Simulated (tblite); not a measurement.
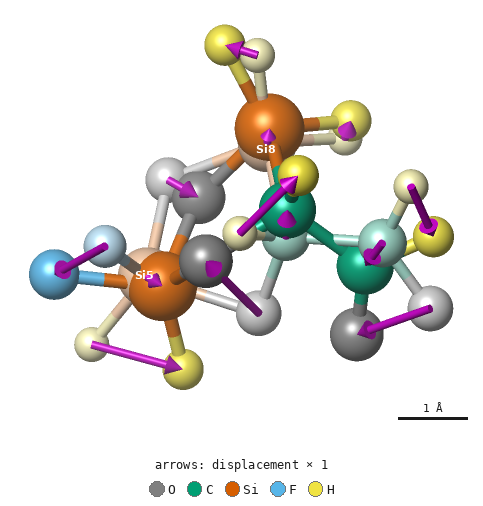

This is a relaxation of C2H5FO3Si2. The starting structure is drawn faded, the final one solid; purple arrows show the displacements, at their true length. The two geometries are superimposed by the best rigid fit.

A ball-and-stick model, seen at a tilt.

Method: tblite, GFN2-xTB geometry optimisation, gas phase. 

What happened in the run?

The atom that moves furthest after the best rigid fit is an O atom (1.69 Å). By element the largest moves are O 1.69 Å, F 1.44 Å, H 1.39 Å, C 0.62 Å, Si 0.30 Å. Some distances before and after: O–Si 1.731 → 1.617 Å, C–Si 1.867 → 1.978 Å, F–Si 1.690 → 1.597 Å, O–Si 1.721 → 1.658 Å. Among the angles between lasting bonds that change: C–O–Si 96.7° → 114.8°, Si–O–Si 99.7° → 116.7°, C–C–Si 113.1° → 101.4°. Among other motions, torsion angles change about C–O by about 100°, O–Si by about 95°, C–Si by about 70°. After 88 geometry steps the energy has fallen by 166.9 kJ/mol.

The GFN2-xTB geometry optimisation behind this (13 atoms in its input) took 0.66 s on one thread of Arm Neoverse V1, with a peak memory of 0.17 GiB. The host was shared with other jobs, which can slow a run.
